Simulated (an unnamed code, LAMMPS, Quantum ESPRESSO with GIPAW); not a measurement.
# What 29Si NMR sees in a model silicate glass

The model is a silicate glass of 36 atoms, Si7Mg3Li6O20, relaxed by DFT.

```
Si Mg Li O
1.0
     7.37985    0.02849    0.18643
     0.02849    7.49967   -0.03953
     0.18643   -0.03953    7.28292
Si Mg Li O
7 3 6 20
Cartesian
  7.2587 3.5721 4.9115
  6.8551 7.4754 7.3025
  7.3058 0.5374 4.2779
  2.1382 4.1963 2.7074
  3.0200 0.8970 4.6210
  5.8281 3.0743 0.2651
  1.9213 6.4020 0.7482
  2.6352 3.3296 7.0268
  6.6220 5.4233 2.3265
  4.9307 3.2155 3.3393
  5.4567 6.2893 4.7172
  2.3424 1.2656 2.1094
  2.8273 5.5150 4.9713
  4.4550 5.4510 7.4331
  3.9729 0.6642 6.8913
  4.7397 0.2031 2.2737
  6.1717 4.5775 4.2769
  6.7777 2.1018 4.3147
  1.5468 0.4886 3.8429
  5.7432 1.3839 0.3177
  5.8794 6.2748 0.6457
  1.2912 5.5111 2.0430
  4.6387 3.6010 6.9609
  2.0317 3.0191 1.6308
  3.2392 7.2392 1.1327
  6.4252 7.2177 3.2038
  1.3615 3.9489 4.1743
  3.8509 1.5798 3.3920
  6.9901 7.3117 5.6781
  3.5891 4.6693 3.2020
  2.7075 1.7986 5.9063
  3.8299 7.0848 5.1393
  2.4131 5.2908 6.8635
  6.1130 3.5745 1.7680
  7.3035 3.4296 6.5441
  0.7867 7.5662 0.4668
```

Atoms are numbered through the whole cell, in this order.

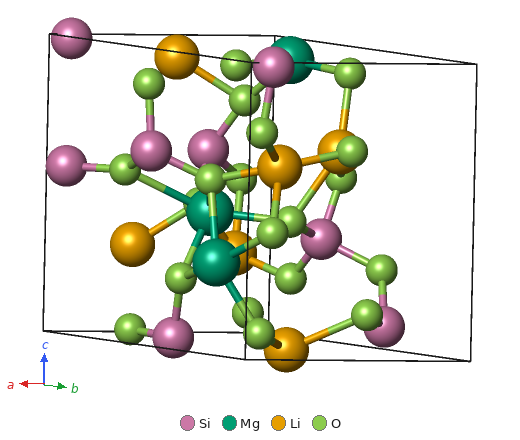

The relaxed model (silicon pink, magnesium teal, lithium orange, oxygen green). Bonds to atoms that aren't drawn are left out. Some periodic images of atoms are drawn too.

| atom | surroundings | further | mean bond (Å) | bridge angle (°) |
| --- | --- | --- | --- | --- |
| Si1 | Q3 | next 3 Si | 1.635 | 135 |
| Si2 | Q3 | next 3 Si | 1.630 | 140 |
| Si3 | Q3 | next 3 Si | 1.636 | 142 |
| Si4 | Q2 | next 2 Si | 1.645 | 130 |
| Si5 | Q1 | next 1 Si | 1.644 | 141 |
| Si6 | Q2 | next 2 Si | 1.646 | 134 |
| Si7 | Q2 | next 2 Si | 1.641 | 127 |

Estimate the calculated NMR parameters of the sites listed (PBEsol; shieldings by GIPAW, field gradients by a separate PAW run).

σ_iso holds no macroscopic shape term. These nuclei have spin ½ and no quadrupolar coupling.

| atom | σ_iso (ppm) | span (ppm) |
| --- | --- | --- |
| Si1 | 404.7 | 73.7 |
| Si2 | 410.2 | 71.4 |
| Si3 | 414.9 | 94.7 |
| Si4 | 393.9 | 144.1 |
| Si5 | 397.4 | 84.8 |
| Si6 | 400.6 | 108.0 |
| Si7 | 396.4 | 99.5 |

The mean 29Si shift (read from the shieldings) doesn't fall clearly at every step from Q1 to Q3 here (+0.4 and -13.0 ppm per bridge), as the usual order would have it; the classes hold few atoms. The shares of structural units belong to this one small cell, cooled at 20 K/ps, and are not those of a real glass. The k mesh (2×2×2, shifted) is coarse and was not converged for this cell.

Measured cost of this study's runs, whether or not they are used above (PBEsol, Li6Mg3Si7O20, 36 atoms, k-mesh 2×2×2), on shared hosts:

| program | run | cutoff | hardware | wall time |
| --- | --- | --- | --- | --- |
| unnamed code | SCF and fields at the nuclei | 420 eV | 4 threads of AMD EPYC 9R45 (Zen 5) | 5.7 s |

Each time is that of one step. Some steps read the files of earlier runs, which need not all be listed here.

[Logs are printed without paths, hosts, clocks, repeated set-up lines and the standing remarks that a program may print on its own settings, such as how far it seeks lower states.]

[Hosts, paths, dates, database ids (printed as entryN), source tags and the programs' standing remarks are cut or masked in the printed files.]

[Where a shifted k mesh is named, it is that of the shielding runs; field gradients and relaxations by the unnamed code can have run on the unshifted mesh.]

[This study's Quantum ESPRESSO runs used a patched development version (8.0dev).]
